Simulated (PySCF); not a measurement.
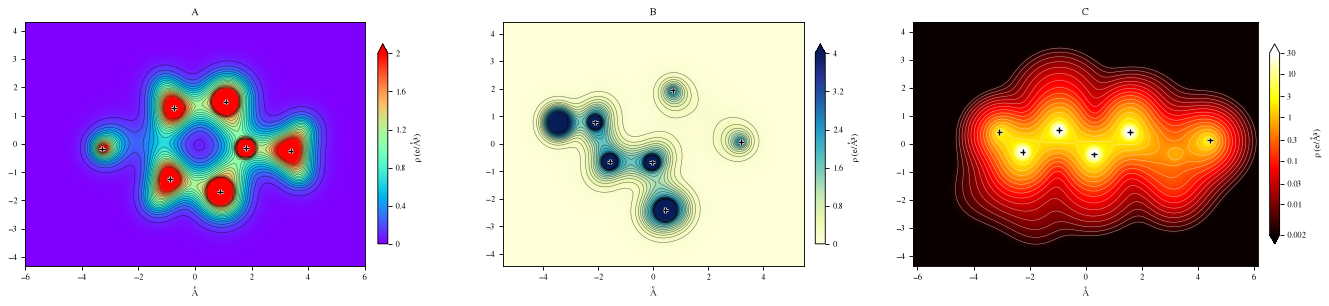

The electron density of 3 systems, each on a plane through atoms (crosses mark nuclei in the plane).

All numbers below come from PBE0/pcSseg-1, SCF density, gas phase, non-relativistic (PySCF 2.14.0).

System 1: C₆H₁₂BNS₂ (SMILES C/N=C\C1CSB(C)SC1), the plane of atoms B7, S9 and C10. Geometry: GFN2-xTB.

```xyz
22

C     3.1509   -0.1128   -1.2460
N     3.1394    0.1953    0.1480
C     2.1121    0.3361    0.8484
C     0.6474    0.2266    0.4691
C     0.1815   -1.1739    0.8476
S    -1.4733   -1.6225    0.1803
B    -2.4371   -0.1146    0.1556
C    -3.9353   -0.2284   -0.3463
S    -1.8612    1.5125    0.6285
C    -0.1303    1.3001    1.2128
H     3.6971   -1.0496   -1.3646
H     2.1716   -0.2078   -1.7263
H     3.7277    0.6662   -1.7466
H     2.2879    0.5528    1.8985
H     0.5229    0.3728   -0.6090
H     0.1416   -1.2903    1.9315
H     0.8535   -1.9283    0.4382
H    -4.0792   -1.0515   -1.0435
H    -4.2834    0.6864   -0.8219
H    -4.6023   -0.4137    0.4964
H     0.3289    2.2777    1.0642
H    -0.1708    1.0863    2.2820
```

System 2: C₅H₈Cl₂F₂Si, the plane of atoms C4, C6 and Cl7. Geometry: GFN2-xTB.

```json
{"atom": "F", "x (Å)": "1.6797", "y (Å)": "1.1637", "z (Å)": "-1.4695"}
{"atom": "C", "x (Å)": "1.8884", "y (Å)": "0.9977", "z (Å)": "-0.1394"}
{"atom": "F", "x (Å)": "3.1690", "y (Å)": "1.3566", "z (Å)": "0.0807"}
{"atom": "C", "x (Å)": "1.6642", "y (Å)": "-0.4624", "z (Å)": "0.2496"}
{"atom": "Cl", "x (Å)": "1.8437", "y (Å)": "-0.5741", "z (Å)": "2.0184"}
{"atom": "C", "x (Å)": "0.2893", "y (Å)": "-0.9568", "z (Å)": "-0.2040"}
{"atom": "Cl", "x (Å)": "0.2200", "y (Å)": "-2.7215", "z (Å)": "0.1495"}
{"atom": "C", "x (Å)": "-0.8705", "y (Å)": "-0.2574", "z (Å)": "0.4329"}
{"atom": "C", "x (Å)": "-1.4369", "y (Å)": "0.9755", "z (Å)": "-0.2964"}
{"atom": "Si", "x (Å)": "-2.6292", "y (Å)": "-0.4804", "z (Å)": "-0.2399"}
{"atom": "H", "x (Å)": "1.2337", "y (Å)": "1.6961", "z (Å)": "0.4002"}
{"atom": "H", "x (Å)": "2.4581", "y (Å)": "-1.0718", "z (Å)": "-0.1939"}
{"atom": "H", "x (Å)": "0.2390", "y (Å)": "-0.8771", "z (Å)": "-1.2937"}
{"atom": "H", "x (Å)": "-0.7358", "y (Å)": "-0.1355", "z (Å)": "1.5018"}
{"atom": "H", "x (Å)": "-1.5959", "y (Å)": "1.8482", "z (Å)": "0.3215"}
{"atom": "H", "x (Å)": "-0.9496", "y (Å)": "1.2353", "z (Å)": "-1.2262"}
{"atom": "H", "x (Å)": "-3.7007", "y (Å)": "-0.4583", "z (Å)": "0.7351"}
{"atom": "H", "x (Å)": "-2.7751", "y (Å)": "-1.2714", "z (Å)": "-1.4450"}
```

System 3: C₅H₁₂Cl₂Si₂, the plane of atoms C2, C3 and C5. Geometry: GFN2-xTB.

```xyz
21

Si    2.7394    1.0621   -0.2353
C     2.1938   -0.7141    0.1903
C     0.7648   -1.0298   -0.1967
Cl    0.4334   -2.7710    0.1273
C    -0.2825   -0.1771    0.5108
Cl   -0.1314   -0.3911    2.2881
C    -1.6883   -0.4676    0.0793
C    -2.1767    0.2577   -1.1868
Si   -3.0873    0.7673    0.3813
H     2.1996    2.0200    0.7295
H     2.2500    1.3982   -1.5760
H     4.1996    1.1008   -0.2072
H     2.8490   -1.4198   -0.3239
H     2.3191   -0.8938    1.2592
H     0.6198   -0.9093   -1.2748
H    -0.0436    0.8746    0.3254
H    -1.9135   -1.5278    0.1110
H    -1.4625    0.9325   -1.6402
H    -2.6503   -0.3683   -1.9299
H    -4.4135    0.2322    0.6151
H    -2.7278    2.0412    0.9738
```

### Which map belongs to which system?

Panel A is system 1, C₆H₁₂BNS₂: the plane holds C, S, B and H. C–B (1.58 Å): ρ at the midpoint is about 1.4 e/Å³. Panel B is system 2, C₅H₈Cl₂F₂Si: the plane holds C, Cl and H. C–Cl (1.80 Å): the density is about 1.3 e/Å³ at the midpoint. Panel C is system 3, C₅H₁₂Cl₂Si₂: the plane holds C and H. C–C (1.50 Å): ρ at the midpoint is about 1.7 e/Å³.

Run times: 3 timed runs behind this (PBE0/pcSseg-1 NMR shielding; inputs of 18 to 22 atoms) took 1.8 to 2.2 min of wall time each, on one thread of Arm Neoverse N1. The hosts were shared, so the times are rough.
